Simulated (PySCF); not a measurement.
# NMR shielding calculation, with input and output: C3H9GaO

The run: NMR shielding calculation of C3H9GaO. Method and program: GIAO PBE0/6-31G* NMR shielding, non-relativistic, gas phase (PySCF 2.14.0).

The run did not end well. The geometry comes from this level: GFN2-xTB. It belongs to a series of runs on one base structure; here: PBE0/6-31G*; guess sap; damp 0.1.

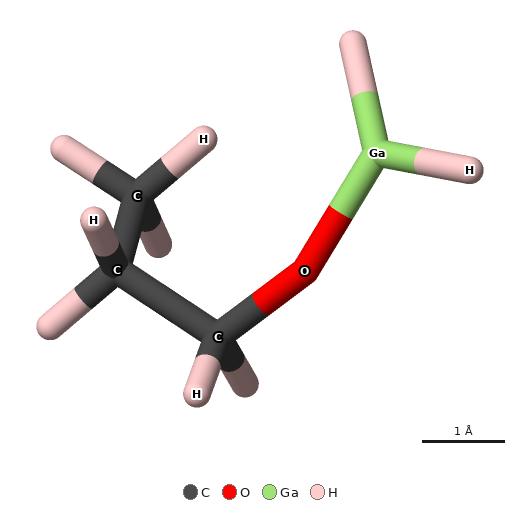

Figure 1. The structure as given in the input (stick view, seen at a tilt). Sticks mark near contacts. Bond lengths as drawn: C–C 1.52 to 1.53 Å, C–H 1.09 to 1.10 Å, C–O 1.41 Å, Ga–H 1.54 to 1.56 Å and Ga–O 1.71 Å.

## Input file
```
{"job": {"kind": "nmr", "xc": "PBE0", "basis": "6-31G*", "pop": true, "scf": {"guess": "sap", "damp": 0.1}}, "charge": 0, "multiplicity": 1}
C     -1.399943     0.767960    -0.032394
C     -1.022678    -0.705259     0.050300
C      0.141445    -1.056984    -0.876764
O      1.346289    -0.425569    -0.504954
Ga     2.290453     0.768263     0.268159
H     -1.708915     1.027139    -1.043103
H     -0.543111     1.392282     0.240593
H     -2.217788     0.991501     0.648539
H     -0.729179    -0.954002     1.074318
H     -1.878627    -1.324826    -0.224759
H      0.310870    -2.140734    -0.852100
H     -0.107243    -0.767510    -1.905024
H      1.745951     2.050629     0.965759
H      3.771799     0.376636     0.164286
```

The first line tells a small driver script what to run in PySCF; the rest is the geometry in Å.

Run on 1 CPU thread, shared host.

Command:
```bash
OMP_NUM_THREADS=1 python <driver script> task.json out
```

## Output
```
damping 0.10 in the first 6 cycles
final grid: 106472 points
cycle   1  E = -2044.1991326299  dE =  6.629e+01  |g| = 9.701e+00  |ddm| = 3.108e+01
cycle   2  E = -1771.8411847436  dE =  2.724e+02  |g| = 1.741e+01  |ddm| = 3.727e+01
cycle   3  E = -1857.1200330634  dE = -8.528e+01  |g| = 7.361e+00  |ddm| = 6.621e+01
cycle   4  E = -1719.0352214287  dE =  1.381e+02  |g| = 1.935e+01  |ddm| = 6.702e+01
cycle   5  E = -1872.7966964593  dE = -1.538e+02  |g| = 8.654e+00  |ddm| = 5.292e+01
cycle   6  E = -1691.7061338171  dE =  1.811e+02  |g| = 1.770e+01  |ddm| = 5.618e+01
cycle   7  E = -1827.3090663633  dE = -1.356e+02  |g| = 7.590e+00  |ddm| = 5.482e+01
cycle   8  E = -1720.1845667383  dE =  1.071e+02  |g| = 1.756e+01  |ddm| = 5.254e+01
cycle   9  E = -1738.0605661348  dE = -1.788e+01  |g| = 1.801e+01  |ddm| = 1.035e+01
cycle  10  E = -1738.0925558967  dE = -3.199e-02  |g| = 1.804e+01  |ddm| = 2.773e-01
[... 60 cycles left out ...]
cycle  71  E = -1733.6902346563  dE =  9.661e+01  |g| = 1.748e+01  |ddm| = 5.299e+01
cycle  72  E = -1733.9037626918  dE = -2.135e-01  |g| = 1.745e+01  |ddm| = 4.626e-01
cycle  73  E = -1732.1506098419  dE =  1.753e+00  |g| = 1.736e+01  |ddm| = 1.164e+00
cycle  74  E = -1730.7441561880  dE =  1.406e+00  |g| = 1.725e+01  |ddm| = 1.197e+00
cycle  75  E = -1730.0354879088  dE =  7.087e-01  |g| = 1.734e+01  |ddm| = 2.253e+00
cycle  76  E = -1731.3039576945  dE = -1.268e+00  |g| = 1.738e+01  |ddm| = 9.457e-01
cycle  77  E = -1732.1033370519  dE = -7.994e-01  |g| = 1.738e+01  |ddm| = 7.717e-01
cycle  78  E = -1733.6031113488  dE = -1.500e+00  |g| = 1.750e+01  |ddm| = 1.305e+00
cycle  79  E = -1831.2819699826  dE = -9.768e+01  |g| = 8.578e+00  |ddm| = 5.315e+01
cycle  80  E = -1739.6197666885  dE =  9.166e+01  |g| = 1.735e+01  |ddm| = 5.347e+01
SCF not converged, last energy = -1739.6197666885
```

## Outcome

```tsv
quantity	value
outcome	not converged
total energy	−1739.619767 hartree
HOMO	−38.39 eV
LUMO	−36.65 eV
dipole moment	454.73 D
wall time	24 s
peak memory	0.59 GiB
```

## What went wrong

Settings chosen away from the usual ones: PBE0/6-31G*; guess sap; damp 0.1. The run did not converge. At least one of its steps failed, so the values that rest on that step are not results. Spin–orbit coupling is left out, which matters for the heavy atoms.

Hardware used: one thread of Arm Neoverse V2. The machine was shared with other jobs.
